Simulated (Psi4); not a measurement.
# Interaction calculation of CH9GeN2 (charge +1) (part 1 of 2)

CH9GeN2, charge +1, SMILES C[NH3+].[NH2][GeH], computed with SSAPT0/jun-cc-pV(D+d)Z, RHF (Psi4 1.11).

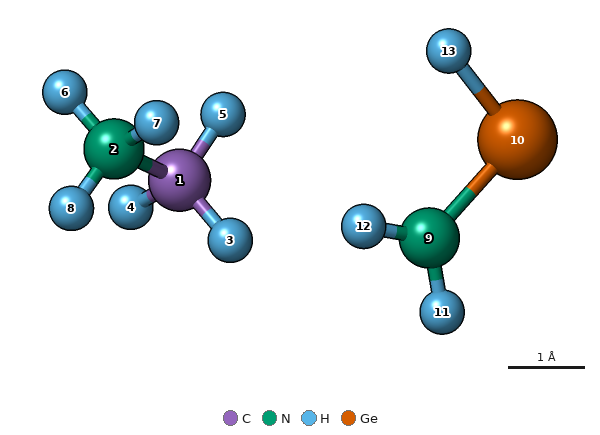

The structure (ball-and-stick view, seen at a tilt; atoms are numbered from 1 in the order of the input). Sticks mark near contacts. Bond lengths as drawn: C–H 1.09 Å, C–N 1.50 Å, Ge–H 1.60 Å, Ge–N 1.82 Å and H–N 1.01 to 1.02 Å.

### Input file (job.py)
```python
import psi4

psi4.set_memory(1600000000)
psi4.set_num_threads(1)
psi4.core.set_output_file('run.log', False)

mol = psi4.geometry("""
1 1
C     -0.225100     0.293000    -0.663410
N      0.218700    -0.284600     0.644490
H     -0.041000    -0.440800    -1.444610
H     -1.286800     0.519400    -0.597810
H      0.345600     1.199300    -0.851510
H      0.065500     0.371300     1.413890
H      1.214900    -0.515300     0.632290
H     -0.291800    -1.142300     0.866690
--
0 1
N      2.592430    -1.357230    -2.916710
Ge     3.602640     0.051030    -3.457570
H      2.063900    -1.914480    -3.568780
H      2.488280    -1.674320    -1.966470
H      4.077740     0.378940    -1.963640
symmetry c1
no_reorient
no_com
""")

psi4.set_options({
    'basis': 'jun-cc-pV(D+d)Z',
    'reference': 'rhf',
    'scf_type': 'df',
    'freeze_core': 'true',
    'df_basis_scf': 'def2-universal-jkfit',
})

e = psi4.energy("ssapt0", molecule=mol)
print('E =', round(e, 9))
for k, v in sorted(psi4.core.scalar_variables().items()):
    print(f'{k:45s} {v:18.10f}')
```

Run as:
```bash
python job.py
```

### What the program printed
```
=> Loading Basis Set <=

    Name: JUN-CC-PV(D+D)Z
    Role: ORBITAL
    Keyword: BASIS

   => Loading Basis Set <=

    Name: JUN-CC-PV(D+D)Z
    Role: ORBITAL
    Keyword: BASIS

  //>>>>>>>>>>>>>>>>>>>>>>>>>>>>>>>>>>>//
  //              Dimer HF             //
  //<<<<<<<<<<<<<<<<<<<<<<<<<<<<<<<<<<<//

   => Loading Basis Set <=

    Name: JUN-CC-PV(D+D)Z
    Role: ORBITAL
    Keyword: BASIS

         ---------------------------------------------------------
                                   SCF
                              RHF Reference
                        1 Threads,   1525 MiB Core
         ---------------------------------------------------------

  ==> Geometry <==

    Molecular point group: c1
    Full point group: C1

    Geometry (in Angstrom), charge = 1, multiplicity = 1:

       Center              X                  Y                   Z               Mass
    ------------   -----------------  -----------------  -----------------  -----------------
         C           -0.225100000000     0.293000000000    -0.663410000000    12.000000000000
         N            0.218700000000    -0.284600000000     0.644490000000    14.003074004430
         H           -0.041000000000    -0.440800000000    -1.444610000000     1.007825032230
         H           -1.286800000000     0.519400000000    -0.597810000000     1.007825032230
         H            0.345600000000     1.199300000000    -0.851510000000     1.007825032230
         H            0.065500000000     0.371300000000     1.413890000000     1.007825032230
         H            1.214900000000    -0.515300000000     0.632290000000     1.007825032230
         H           -0.291800000000    -1.142300000000     0.866690000000     1.007825032230
         N            2.592430000000    -1.357230000000    -2.916710000000    14.003074004430
         GE           3.602640000000     0.051030000000    -3.457570000000    73.921177761000
         H            2.063900000000    -1.914480000000    -3.568780000000     1.007825032230
         H            2.488280000000    -1.674320000000    -1.966470000000     1.007825032230
         H            4.077740000000     0.378940000000    -1.963640000000     1.007825032230

  Running in c1 symmetry.

  Rotational constants: A =      0.29430  B =      0.00792  C =      0.00786 [cm^-1]
  Rotational constants: A =   8822.79060  B =    237.46421  C =    235.69706 [MHz]
  Nuclear repulsion =  234.473010669415658

  Charge       = 1
  Multiplicity = 1
  Electrons    = 60
  Nalpha       = 30
  Nbeta        = 30

  ==> Algorithm <==

  SCF Algorithm Type is DF.
  DIIS enabled.
  MOM disabled.
  Fractional occupation disabled.
  Guess Type is SAD.
  Energy threshold   = 1.00e-08
  Density threshold  = 1.00e-08
  Integral threshold = 1.00e-12

  ==> Primary Basis <==

  Basis Set: JUN-CC-PV(D+D)Z
    Blend: JUN-CC-PV(D+D)Z
    Number of shells: 64
    Number of basis functions: 130
    Number of Cartesian functions: 135
    Spherical Harmonics?: true
    Max angular momentum: 2

   => Loading Basis Set <=

    Name: DEF2-UNIVERSAL-JKFIT
    Role: JKFIT
    Keyword: DF_BASIS_SCF

  ==> Integral Setup <==

  DFHelper Memory: AOs need 0.087 GiB; user supplied 1.118 GiB.
  SCF_SUBTYPE=INCORE selected. In-core MEM_DF algorithm will be used.
  Using in-core AOs.

  ==> MemDFJK: Density-Fitted J/K Matrices <==

    J tasked:                   Yes
    K tasked:                   Yes
    wK tasked:                   No
    Memory [MiB]:              1144
    Algorithm:                 Core
    Schwarz Cutoff:           1E-12
    Mask sparsity (%):       4.0000
    Fitting Condition:        1E-10

   => Auxiliary Basis Set <=

  Basis Set: DEF2-UNIVERSAL-JKFIT
    Blend: DEF2-UNIVERSAL-JKFIT
    Number of shells: 189
    Number of basis functions: 657
    Number of Cartesian functions: 826
    Spherical Harmonics?: true
    Max angular momentum: 5

  Minimum eigenvalue in the overlap matrix is 8.0099533058E-04.
  Reciprocal condition number of the overlap matrix is 1.0479279384E-04.
    Using symmetric orthogonalization.

  ==> Pre-Iterations <==

  SCF Guess: Superposition of Atomic Densities via on-the-fly atomic UHF (no occupation information).

   -------------------------
    Irrep   Nso     Nmo
   -------------------------
     A        130     130
   -------------------------
    Total     130     130
   -------------------------

  ==> Iterations <==

                           Total Energy        Delta E     RMS |[F,P]|

   @DF-RHF iter SAD: -2222.23005639918983   -2.22223e+03   0.00000e+00
   @DF-RHF iter   1: -2226.44898384629232   -4.21893e+00   8.46016e-03 DIIS/ADIIS
   @DF-RHF iter   2: -2227.05658458433936   -6.07601e-01   2.82738e-03 DIIS/ADIIS
   @DF-RHF iter   3: -2227.11095118678850   -5.43666e-02   4.60129e-04 DIIS/ADIIS
   @DF-RHF iter   4: -2227.11356863601168   -2.61745e-03   2.46717e-04 DIIS/ADIIS
   @DF-RHF iter   5: -2227.11416955448976   -6.00918e-04   4.02189e-05 DIIS
   @DF-RHF iter   6: -2227.11421988044094   -5.03260e-05   1.46181e-05 DIIS
   @DF-RHF iter   7: -2227.11422586248409   -5.98204e-06   5.27449e-06 DIIS
   @DF-RHF iter   8: -2227.11422666294948   -8.00465e-07   1.78288e-06 DIIS
   @DF-RHF iter   9: -2227.11422676228631   -9.93368e-08   4.13719e-07 DIIS
   @DF-RHF iter  10: -2227.11422676617440   -3.88809e-09   1.29960e-07 DIIS
   @DF-RHF iter  11: -2227.11422676653865   -3.64253e-10   2.73594e-08 DIIS
   @DF-RHF iter  12: -2227.11422676655729   -1.86446e-11   5.61364e-09 DIIS
  Energy and wave function converged.

  ==> Post-Iterations <==

    Orbital Energies [Eh]
    ---------------------

    Doubly Occupied:

       1A   -405.390668     2A    -52.291238     3A    -46.380154
       4A    -46.378820     5A    -46.378277     6A    -15.918784
       7A    -15.676863     8A    -11.493707     9A     -7.307701
      10A     -5.283286    11A     -5.279172    12A     -5.275393
      13A     -1.752180    14A     -1.749098    15A     -1.744156
      16A     -1.744102    17A     -1.738236    18A     -1.528946
      19A     -1.246533    20A     -1.174045    21A     -0.985558
      22A     -0.985410    23A     -0.864761    24A     -0.797799
      25A     -0.779556    26A     -0.776670    27A     -0.774866
      28A     -0.593489    29A     -0.530525    30A     -0.433385

    Virtual:

      31A     -0.115980    32A     -0.072607    33A     -0.061987
      34A     -0.058676    35A     -0.048905    36A     -0.022447
      37A     -0.018264    38A     -0.006051    39A     -0.003405
      40A      0.005193    41A      0.018531    42A      0.027567
      43A      0.033743    44A      0.047609    45A      0.079444
      46A      0.082548    47A      0.083083    48A      0.105846
      49A      0.121655    50A      0.126014    51A      0.138191
      52A      0.147067    53A      0.174405    54A      0.192435
      55A      0.218298    56A      0.229296    57A      0.260084
      58A      0.271749    59A      0.417904    60A      0.454849
      61A      0.471191    62A      0.479191    63A      0.488284
      64A      0.506621    65A      0.543261    66A      0.559050
      67A      0.572296    68A      0.590067    69A      0.590581
      70A      0.630530    71A      0.649203    72A      0.704788
      73A      0.717665    74A      0.766969    75A      0.778543
      76A      0.785100    77A      0.810444    78A      0.836548
      79A      0.862145    80A      0.875474    81A      0.907713
      82A      0.914622    83A      0.922790    84A      0.935963
      85A      1.066274    86A      1.087989    87A      1.131395
      88A      1.172428    89A      1.263059    90A      1.263593
      91A      1.296677    92A      1.439500    93A      1.454859
      94A      1.465495    95A      1.561011    96A      1.638641
      97A      1.647235    98A      1.667971    99A      1.701706
     100A      1.708605   101A      1.713907   102A      1.748826
     103A      1.755015   104A      1.786934   105A      1.892515
     106A      1.930435   107A      1.932276   108A      1.940916
     109A      1.969754   110A      1.972009   111A      2.019133
     112A      2.127720   113A      2.259956   114A      2.265922
     115A      2.271809   116A      2.279983   117A      2.315024
     118A      2.418420   119A      2.449655   120A      2.480599
     121A      2.492224   122A      2.613427   123A      2.656661
     124A      2.708260   125A      2.719363   126A      2.778026
     127A      3.048936   128A      3.069751   129A      3.079164
     130A      3.186784

    Final Occupation by Irrep:
              A
    DOCC [    30 ]
    NA   [    30 ]
    NB   [    30 ]

  @DF-RHF Final Energy: -2227.11422676655729

   => Energetics <=

    Nuclear Repulsion Energy =            234.4730106694156575
    One-Electron Energy =               -3556.6677186726792570
    Two-Electron Energy =                1095.0804812367066461
    Total Energy =                      -2227.1142267665572945

Computation Completed

Properties will be evaluated at   0.000000,   0.000000,   0.000000 [a0]

Properties computed using the SCF density matrix

 Multipole Moments:

 ------------------------------------------------------------------------------------
     Multipole            Electronic (a.u.)      Nuclear  (a.u.)        Total (a.u.)
 ------------------------------------------------------------------------------------

 L = 1.  Multiply by 2.5417464519 to convert [e a0] to [Debye]
 Dipole X            :       -268.5592748          268.8099698            0.2506950
 Dipole Y            :         20.6760066          -21.3919076           -0.7159010
 Dipole Z            :        261.4460885         -260.7976822            0.6484064
 Magnitude           :                                                    0.9978943

 ------------------------------------------------------------------------------------

	total time  =          6 seconds =       0.10 minutes

  //>>>>>>>>>>>>>>>>>>>>>>>>>>>>>>>>>>>//
  //            Monomer A HF           //
  //<<<<<<<<<<<<<<<<<<<<<<<<<<<<<<<<<<<//

  ==> Geometry <==

    Molecular point group: c1
    Full point group: C1

    Geometry (in Angstrom), charge = 1, multiplicity = 1:

       Center              X                  Y                   Z               Mass
    ------------   -----------------  -----------------  -----------------  -----------------
         C           -0.225100000000     0.293000000000    -0.663410000000    12.000000000000
         N            0.218700000000    -0.284600000000     0.644490000000    14.003074004430
         H           -0.041000000000    -0.440800000000    -1.444610000000     1.007825032230
         H           -1.286800000000     0.519400000000    -0.597810000000     1.007825032230
         H            0.345600000000     1.199300000000    -0.851510000000     1.007825032230
         H            0.065500000000     0.371300000000     1.413890000000     1.007825032230
         H            1.214900000000    -0.515300000000     0.632290000000     1.007825032230
         H           -0.291800000000    -1.142300000000     0.866690000000     1.007825032230
      Gh(N)           2.592430000000    -1.357230000000    -2.916710000000    14.003074004430
      Gh(GE)          3.602640000000     0.051030000000    -3.457570000000    73.921177761000
      Gh(H)           2.063900000000    -1.914480000000    -3.568780000000     1.007825032230
      Gh(H)           2.488280000000    -1.674320000000    -1.966470000000     1.007825032230
      Gh(H)           4.077740000000     0.378940000000    -1.963640000000     1.007825032230

  Running in c1 symmetry.

  Rotational constants: A =      0.29430  B =      0.00792  C =      0.00786 [cm^-1]
  Rotational constants: A =   8822.79060  B =    237.46421  C =    235.69706 [MHz]
  Nuclear repulsion =   47.967518291850354

  Charge       = 1
  Multiplicity = 1
  Electrons    = 18
  Nalpha       = 9
  Nbeta        = 9

  ==> Iterations <==

                           Total Energy        Delta E     RMS |[F,P]|

   @DF-RHF iter SAD:   -95.46035885393977   -9.54604e+01   0.00000e+00
   @DF-RHF iter   1:   -95.52207574299356   -6.17169e-02   2.35101e-03 DIIS/ADIIS
   @DF-RHF iter   2:   -95.58277658788720   -6.07008e-02   6.81839e-04 DIIS/ADIIS
   @DF-RHF iter   3:   -95.58786673294732   -5.09015e-03   2.33789e-04 DIIS/ADIIS
   @DF-RHF iter   4:   -95.58855942608685   -6.92693e-04   4.42472e-05 DIIS
   @DF-RHF iter   5:   -95.58858221009758   -2.27840e-05   1.43403e-05 DIIS
   @DF-RHF iter   6:   -95.58858438344367   -2.17335e-06   2.71157e-06 DIIS
   @DF-RHF iter   7:   -95.58858452973270   -1.46289e-07   6.32858e-07 DIIS
   @DF-RHF iter   8:   -95.58858453730524   -7.57254e-09   8.75151e-08 DIIS
   @DF-RHF iter   9:   -95.58858453746619   -1.60952e-10   1.16073e-08 DIIS
   @DF-RHF iter  10:   -95.58858453746856   -2.37321e-12   1.47141e-09 DIIS
  Energy and wave function converged.

  ==> Post-Iterations <==

    Final Occupation by Irrep:
              A
    DOCC [     9 ]
    NA   [     9 ]
    NB   [     9 ]

  @DF-RHF Final Energy:   -95.58858453746856

   => Energetics <=

    Nuclear Repulsion Energy =             47.9675182918503538
    One-Electron Energy =                -218.0389563999355005
    Two-Electron Energy =                  74.4828535706165837
    Total Energy =                        -95.5885845374685630

Computation Completed
```

Time and hardware: the Psi4 run behind this (13 atoms in its input) took 22 s (wall time) on one thread of Intel Xeon Platinum 8259CL (Skylake/Cascade Lake). The host was shared with other jobs.
